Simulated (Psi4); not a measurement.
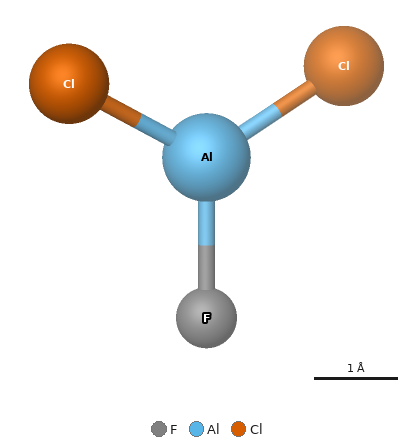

Figure 1. The structure (ball-and-stick view, seen at a tilt). Sticks mark near contacts. Bond lengths as drawn: Al–Cl 2.06 Å and Al–F 1.96 Å.

**Run report: AlCl$_{2}$F, single-point calculation**

- system: AlCl$_{2}$F
- method: B2PLYP/cc-pV5Z, RKS (Psi4 1.11)

A bond length was changed on purpose from its optimised value.

**Log**
```
Psi4 1.11 release

   => Loading Basis Set <=

    Name: CC-PV5Z
    Role: ORBITAL
    Keyword: BASIS

         ---------------------------------------------------------
                                   SCF
                              RKS Reference
                        1 Threads,   1525 MiB Core
         ---------------------------------------------------------

  ==> Geometry <==

    Molecular point group: c1
    Full point group: C1

    Geometry (in Angstrom), charge = 0, multiplicity = 1:

       Center              X                  Y                   Z               Mass
    ------------   -----------------  -----------------  -----------------  -----------------
         F            0.113612088247     0.504505569030     2.186233013292    18.998403162730
         AL           0.014470088247     0.064484569030     0.279764013292    26.981538530000
         CL           1.232710088247    -1.420735430970    -0.477285986708    34.968852682000
         CL          -1.305599911753     1.096884569030    -0.926345986708    34.968852682000

  Running in c1 symmetry.

  Rotational constants: A =      0.12535  B =      0.07426  C =      0.04663 [cm^-1]
  Rotational constants: A =   3757.75370  B =   2226.32200  C =   1398.03875 [MHz]
  Nuclear repulsion =  233.969450073722243

  Charge       = 0
  Multiplicity = 1
  Electrons    = 56
  Nalpha       = 28
  Nbeta        = 28

  ==> Algorithm <==

  SCF Algorithm Type is DF.
  DIIS enabled.
  MOM disabled.
  Fractional occupation disabled.
  Guess Type is SAD.
  Energy threshold   = 1.00e-06
  Density threshold  = 1.00e-06
  Integral threshold = 1.00e-12

  ==> Primary Basis <==

  Basis Set: CC-PV5Z
    Blend: CC-PV5Z
    Number of shells: 90
    Number of basis functions: 376
    Number of Cartesian functions: 516
    Spherical Harmonics?: true
    Max angular momentum: 5

  ==> DFT Potential <==

   => LibXC <=

    Version 7.1.2

   => Composite Functional: B2PLYP <=

    B2PLYP Double Hybrid Exchange-Correlation Functional

    Deriv               =              1
    GGA                 =           TRUE
    Meta                =          FALSE

    Exchange Hybrid     =           TRUE
    MP2 Hybrid          =           TRUE

   => Exchange Functionals <=

    0.4700     XC_GGA_X_B88

   => Exact (HF) Exchange <=

    0.5300               HF

   => Correlation Functionals <=

    0.7300     XC_GGA_C_LYP

   => MP2 Correlation <=

    0.2700       MP2

   => LibXC Density Thresholds  <==

    XC_GGA_C_LYP:  1.00E-14
    XC_GGA_X_B88:  1.00E-15

   => Molecular Quadrature <=

    Radial Scheme          =       TREUTLER
    Pruning Scheme         =           NONE
    Nuclear Scheme         =       TREUTLER

    Blocking Scheme        =         OCTREE
    BS radius alpha        =              1
    Pruning alpha          =              1
    Radial Points          =             99
    Spherical Points       =            590
    Total Points           =         225184
    Total Blocks           =           1776
    Max Points             =            256
    Max Functions          =            346
    Weights Tolerance      =       1.00E-15

   => Loading Basis Set <=

    Name: (CC-PV5Z AUX)
    Role: JKFIT
    Keyword: DF_BASIS_SCF

  ==> Integral Setup <==

  DFHelper Memory: AOs need 0.711 GiB; user supplied 0.711 GiB.
  SCF_SUBTYPE=INCORE selected. In-core MEM_DF algorithm will be used.
  Using in-core AOs.

  ==> MemDFJK: Density-Fitted J/K Matrices <==

    J tasked:                   Yes
    K tasked:                   Yes
    wK tasked:                   No
    Memory [MiB]:               727
    Algorithm:                 Core
    Schwarz Cutoff:           1E-12
    Mask sparsity (%):       8.3678
    Fitting Condition:        1E-10

   => Auxiliary Basis Set <=

  Basis Set: (CC-PV5Z AUX)
    Blend: CC-PV5Z-JKFIT
    Number of shells: 161
    Number of basis functions: 689
    Number of Cartesian functions: 981
    Spherical Harmonics?: true
    Max angular momentum: 6

  Cached 25.0% of DFT collocation blocks in 0.399 [GiB].

  Minimum eigenvalue in the overlap matrix is 6.0002305228E-05.
  Reciprocal condition number of the overlap matrix is 9.9593159411E-06.
    Using symmetric orthogonalization.

  ==> Pre-Iterations <==

  SCF Guess: Superposition of Atomic Densities via on-the-fly atomic UHF (no occupation information).

   -------------------------
    Irrep   Nso     Nmo
   -------------------------
     A        376     376
   -------------------------
    Total     376     376
   -------------------------

  ==> Iterations <==

                           Total Energy        Delta E     RMS |[F,P]|

   @DF-RKS iter SAD: -1261.58119252784672   -1.26158e+03   0.00000e+00
   @DF-RKS iter   1: -1262.21685459369792   -6.35662e-01   1.63514e-03 DIIS/ADIIS
   @DF-RKS iter   2: -1262.15424712877939    6.26075e-02   2.04471e-03 DIIS/ADIIS
   @DF-RKS iter   3: -1262.32675720963175   -1.72510e-01   2.97321e-04 DIIS/ADIIS
   @DF-RKS iter   4: -1262.33035399422170   -3.59678e-03   3.31317e-05 DIIS
   @DF-RKS iter   5: -1262.33040557971799   -5.15855e-05   1.16359e-05 DIIS
   @DF-RKS iter   6: -1262.33041382787428   -8.24816e-06   3.19499e-06 DIIS
   @DF-RKS iter   7: -1262.33041470052535   -8.72651e-07   8.26398e-07 DIIS
  Energy and wave function converged.

  ==> Post-Iterations <==

   Electrons on quadrature grid:
      Ntotal   =   56.0000017576 ; deviation = 1.758e-06

    Orbital Energies [Eh]
    ---------------------

    Doubly Occupied:

       1A   -102.932370     2A   -102.932369     3A    -57.173396
       4A    -25.303838     5A     -9.941060     6A     -9.941057
       7A     -7.578989     8A     -7.578988     9A     -7.576702
      10A     -7.576701    11A     -7.576247    12A     -7.576246
      13A     -4.558739    14A     -3.017519    15A     -3.013035
      16A     -3.011675    17A     -1.264673    18A     -0.967930
      19A     -0.956244    20A     -0.542702    21A     -0.487532
      22A     -0.481491    23A     -0.467103    24A     -0.457608
      25A     -0.435477    26A     -0.431474    27A     -0.421205
      28A     -0.411685

    Virtual:

      29A     -0.039390    30A     -0.013010    31A      0.055020
      32A      0.056445    33A      0.080550    34A      0.085789
      35A      0.118838    36A      0.128317    37A      0.150872
      38A      0.156669    39A      0.162848    40A      0.173665
      41A      0.196398    42A      0.214572    43A      0.240806
      44A      0.252144    45A      0.256478    46A      0.273263
      47A      0.321511    48A      0.340567    49A      0.342945
      50A      0.357349    51A      0.357664    52A      0.382398
      53A      0.411642    54A      0.420674    55A      0.429692
      56A      0.445740    57A      0.452658    58A      0.467231
      59A      0.477133    60A      0.485890    61A      0.486563
      62A      0.521709    63A      0.522204    64A      0.530316
      65A      0.539948    66A      0.545254    67A      0.553327
      68A      0.613750    69A      0.615956    70A      0.630978
      71A      0.689275    72A      0.691371    73A      0.711204
      74A      0.714214    75A      0.780600    76A      0.826330
      77A      0.859589    78A      0.859794    79A      0.987679
      80A      0.998864    81A      1.010768    82A      1.015672
      83A      1.034628    84A      1.043170    85A      1.053511
      86A      1.057925    87A      1.067708    88A      1.073008
      89A      1.073241    90A      1.077861    91A      1.111241
      92A      1.121449    93A      1.163933    94A      1.171989
      95A      1.185350    96A      1.191349    97A      1.206854
      98A      1.233271    99A      1.233297   100A      1.248542
     101A      1.277126   102A      1.279597   103A      1.300194
     104A      1.314394   105A      1.331029   106A      1.333474
     107A      1.347039   108A      1.381979   109A      1.383654
     110A      1.392717   111A      1.415516   112A      1.429596
     113A      1.443834   114A      1.444355   115A      1.454060
     116A      1.464559   117A      1.489166   118A      1.491819
     119A      1.542200   120A      1.569494   121A      1.574252
     122A      1.587875   123A      1.608827   124A      1.627300
     125A      1.686750   126A      1.704517   127A      1.747030
     128A      1.747974   129A      1.764191   130A      1.808931
     131A      1.856552   132A      1.981270   133A      1.993624
     134A      2.041146   135A      2.080366   136A      2.090987
     137A      2.150525   138A      2.225630   139A      2.288225
     140A      2.321645   141A      2.328112   142A      2.353111
     143A      2.377073   144A      2.396292   145A      2.400697
     146A      2.424752   147A      2.443791   148A      2.466415
     149A      2.480267   150A      2.486791   151A      2.503957
     152A      2.518045   153A      2.523994   154A      2.542120
     155A      2.617082   156A      2.618379   157A      2.627306
     158A      2.665529   159A      2.680840   160A      2.708160
     161A      2.749506   162A      2.754979   163A      2.780331
     164A      2.800537   165A      2.803897   166A      2.804385
     167A      2.814779   168A      2.855064   169A      2.875432
     170A      2.887978   171A      2.892154   172A      2.921001
     173A      2.936685   174A      2.983176   175A      3.006958
     176A      3.020267   177A      3.022051   178A      3.043167
     179A      3.048355   180A      3.070942   181A      3.081923
     182A      3.097202   183A      3.125669   184A      3.129737
     185A      3.131145   186A      3.131444   187A      3.146753
     188A      3.224922   189A      3.226164   190A      3.230676
     191A      3.258509   192A      3.292034   193A      3.292255
     194A      3.357964   195A      3.367421   196A      3.430552
     197A      3.432683   198A      3.542923   199A      3.551234
     200A      3.564467   201A      3.633896   202A      3.661529
     203A      3.688598   204A      3.698060   205A      3.720833
     206A      3.731186   207A      3.775060   208A      3.826697
     209A      3.875793   210A      3.891923   211A      3.896099
     212A      3.918982   213A      3.998175   214A      4.011964
     215A      4.028984   216A      4.053102   217A      4.055011
     218A      4.090560   219A      4.144372   220A      4.149985
     221A      4.183236   222A      4.187350   223A      4.363944
     224A      4.405187   225A      4.460677   226A      4.465537
     227A      4.490894   228A      4.499674   229A      4.554303
     230A      4.639559   231A      4.734947   232A      4.760979
     233A      4.866159   234A      4.923516   235A      5.105053
     236A      5.440457   237A      5.494356   238A      5.915567
     239A      5.944610   240A      5.962187   241A      5.965115
     242A      5.965186   243A      5.965351   244A      5.965499
     245A      5.971415   246A      5.981937   247A      5.992241
     248A      6.017418   249A      6.024852   250A      6.035329
     251A      6.071676   252A      6.077929   253A      6.080872
     254A      6.083105   255A      6.108740   256A      6.110575
     257A      6.117075   258A      6.119591   259A      6.122054
     260A      6.123195   261A      6.138008   262A      6.138424
     263A      6.146418   264A      6.148246   265A      6.209074
     266A      6.239088   267A      6.249143   268A      6.280103
     269A      6.345520   270A      6.473082   271A      6.503955
     272A      6.505507   273A      6.552343   274A      6.632534
     275A      6.727194   276A      6.731974   277A      6.733078
     278A      6.741937   279A      6.796539   280A      6.797732
     281A      6.817423   282A      6.857293   283A      6.877819
     284A      6.888489   285A      6.987492   286A      7.045206
     287A      7.154484   288A      7.190197   289A      7.209261
     290A      7.286676   291A      7.361740   292A      7.423144
     293A      7.424840   294A      7.471133   295A      7.482040
     296A      7.580177   297A      7.597910   298A      7.602210
     299A      7.623226   300A      7.669358   301A      7.680682
     302A      7.685422   303A      7.804674   304A      7.937952
     305A      7.956940   306A      9.150133   307A      9.156542
     308A      9.368675   309A      9.412559   310A      9.599783
     311A      9.781479   312A      9.858039   313A     10.123262
     314A     10.293294   315A     10.331147   316A     10.345066
     317A     10.357107   318A     10.458951   319A     10.491596
     320A     10.572504   321A     10.595522   322A     10.620307
     323A     10.628786   324A     10.743646   325A     10.780956
     326A     10.813577   327A     10.877830   328A     10.914359
     329A     11.067743   330A     11.284463   331A     13.088397
     332A     18.033752   333A     18.034574   334A     18.035243
     335A     18.035412   336A     18.036605   337A     18.039193
     338A     18.039366   339A     18.048236   340A     18.048718
     341A     18.048779   342A     18.051235   343A     18.923285
     344A     19.018635   345A     19.590830   346A     23.375314
     347A     23.375555   348A     23.384901   349A     23.385745
     350A     23.428074   351A     23.444071   352A     23.470397
     353A     23.516033   354A     23.542188   355A     24.898837
     356A     24.901323   357A     25.038792   358A     25.061000
     359A     25.230256   360A     25.323913   361A     25.336738
     362A     28.281230   363A     28.298067   364A     28.507848
     365A     28.551863   366A     28.590112   367A     31.631316
     368A     37.141358   369A     37.197355   370A     37.229966
     371A     37.300386   372A     37.822949   373A     37.835058
     374A     76.423995   375A     77.586843   376A     78.066207

    Final Occupation by Irrep:
              A
    DOCC [    28 ]
    NA   [    28 ]
    NB   [    28 ]

  @DF-RKS Final Energy: -1262.33041470052535

   => Energetics <=

    Nuclear Repulsion Energy =            233.9694500737222427
    One-Electron Energy =               -2214.1711605062014314
    Two-Electron Energy =                 758.7600720941328518
    DFT Exchange-Correlation Energy =     -40.8887763621790370
    Empirical Dispersion Energy =           0.0000000000000000
    VV10 Nonlocal Energy =                  0.0000000000000000
    Total Energy =                      -1262.3304147005253526

Computation Completed

Properties will be evaluated at   0.000000,   0.000000,   0.000000 [a0]

Properties computed using the SCF density matrix

 Multipole Moments:

 ------------------------------------------------------------------------------------
     Multipole            Electronic (a.u.)      Nuclear  (a.u.)        Total (a.u.)
 ------------------------------------------------------------------------------------

 L = 1.  Multiply by 2.5417464519 to convert [e a0] to [Debye]
 Dipole X            :          0.0130770           -0.0538705           -0.0407935
 Dipole Y            :          0.0586843           -0.2392679           -0.1805836
 Dipole Z            :          0.2552487           -1.0369197           -0.7816710
 Magnitude           :                                                    0.8032958

 ------------------------------------------------------------------------------------

	total time  =         69 seconds =       1.15 minutes

   => Loading Basis Set <=

    Name: (CC-PV5Z AUX)
    Role: RIFIT
    Keyword: DF_BASIS_MP2

	 --------------------------------------------------------
	                          DF-MP2
	      2nd-Order Density-Fitted Moller-Plesset Theory
	              RMP2 Wavefunction,   1 Threads

	 --------------------------------------------------------

   => Auxiliary Basis Set <=

  Basis Set: (CC-PV5Z AUX)
    Blend: CC-PV5Z-RI
    Number of shells: 183
    Number of basis functions: 883
    Number of Cartesian functions: 1292
    Spherical Harmonics?: true
    Max angular momentum: 6

	 --------------------------------------------------------
	                 NBF =   376, NAUX =   883
	 --------------------------------------------------------
	   CLASS    FOCC     OCC    AOCC    AVIR     VIR    FVIR
	   PAIRS      16      28      12     348     348       0
	 --------------------------------------------------------

	-----------------------------------------------------------
	 ==================> DF-MP2 Energies <====================
	-----------------------------------------------------------
	 Reference Energy          =   -1262.3304147005253526 [Eh]
	 Singles Energy            =      -0.0000000000000000 [Eh]
	 Same-Spin Energy          =      -0.2357104152886664 [Eh]
	 Opposite-Spin Energy      =      -0.7213552975424726 [Eh]
	 Correlation Energy        =      -0.9570657128311391 [Eh]
	 Total Energy              =   -1263.2874804133564339 [Eh]
	-----------------------------------------------------------
	 ================> DF-SCS-MP2 Energies <==================
	-----------------------------------------------------------
	 SCS Same-Spin Scale       =       0.3333333333333333 [-]
	 SCS Opposite-Spin Scale   =       1.2000000000000000 [-]
	 SCS Same-Spin Energy      =      -0.0785701384295555 [Eh]
	 SCS Opposite-Spin Energy  =      -0.8656263570509671 [Eh]
	 SCS Correlation Energy    =      -0.9441964954805226 [Eh]
	 SCS Total Energy          =   -1263.2746111960059352 [Eh]
	-----------------------------------------------------------

    B2PLYP Energy Summary
    ---------------------
    DFT Reference Energy                  = -1262.3304147005253526
    Scaled MP2 Correlation                =    -0.2584077424644076
    @Final double-hybrid DFT total energy = -1262.5888224429897946

	total time  =          9 seconds =       0.15 minutes

    Psi4 run time: 0:01:18.35
```

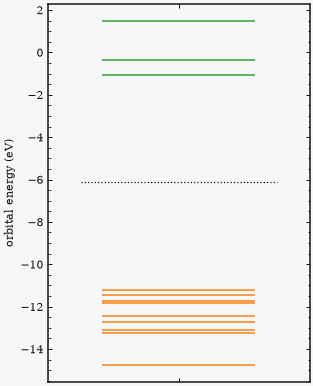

Figure 2. Orbital energies near the frontier; the dotted line parts filled from empty levels, and levels within 0.02 eV of each other stand side by side. Highest filled −11.20 eV, lowest empty −1.07 eV, 10.13 eV apart.

This output came from the following input.

**Input (input.in)**
```
memory 1600 MB

molecule mol {
  0 1
  F      0.103942     0.461551     2.000069
  Al     0.004800     0.021530     0.093600
  Cl     1.223040    -1.463690    -0.663450
  Cl    -1.315270     1.053930    -1.112510
  units angstrom
  symmetry c1
}

set {
  basis                cc-pV5Z
  reference            rks
  puream               true
  scf_type             df
  dft_radial_points    99
  dft_spherical_points 590
  num_frozen_docc      16
}

energy('b2plyp')
```

Launch command:
```bash
psi4 input.in input.out -n 1
```

**Results in brief**

- outcome: converged
- total energy: −1262.588822 hartree
- SCF energy: −1262.330415 hartree
- basis functions: 376
- HOMO: −11.20 eV
- LUMO: −1.07 eV
- hardware: 1 thread of Intel Xeon @ 2.70GHz, 189 GiB of memory available, shared host
- wall time: 80 s
- peak memory: 1.7 GiB
